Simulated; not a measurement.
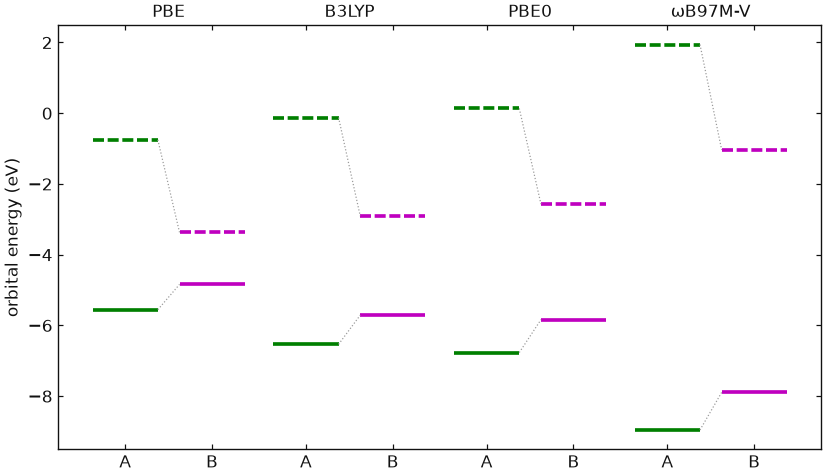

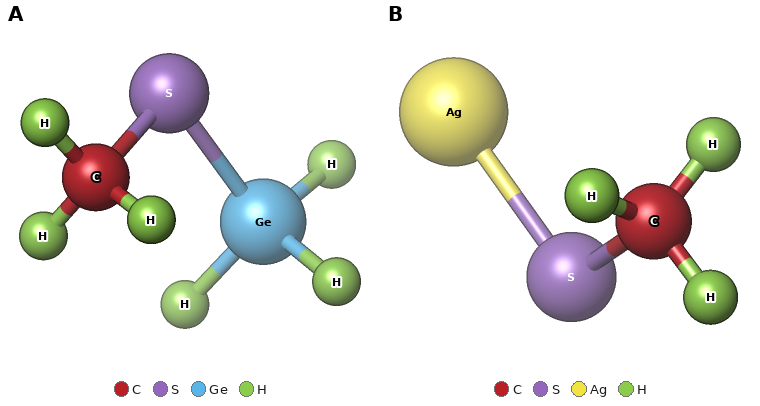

One change: A, CH₆GeS (SMILES C[S][GeH3]), becomes B, CH₃AgS (SMILES C[S][Ag]). GeH₃ on S is replaced by Ag. HOMO (solid) and LUMO (dashed) computed in def2-TZVPP at PBE0-D4/def2-TZVP geometries, both minima by their frequencies, gas phase. Empty levels above zero depend strongly on the basis.

### What does the change do to HOMO and LUMO?

PBE: the HOMO rises by 0.72 eV, the LUMO falls by 2.62 eV, and the separation goes from 4.80 to 1.47 eV. B3LYP: the HOMO rises by 0.83 eV, the LUMO falls by 2.79 eV, and the separation goes from 6.41 to 2.80 eV. PBE0: the HOMO rises by 0.93 eV, the LUMO falls by 2.71 eV, and the separation goes from 6.90 to 3.27 eV. ωB97M-V: the HOMO rises by 1.06 eV, the LUMO falls by 2.98 eV, and the separation goes from 10.90 to 6.85 eV.

### Do the functionals agree on the effect?

They agree on the direction for both levels; the HOMO shift lies between 0.72 and 1.06 eV and the LUMO shift between −2.98 and −2.62 eV, while the separations themselves differ by up to 6.1 eV between functionals.

Known limits of this run: core potentials past krypton.
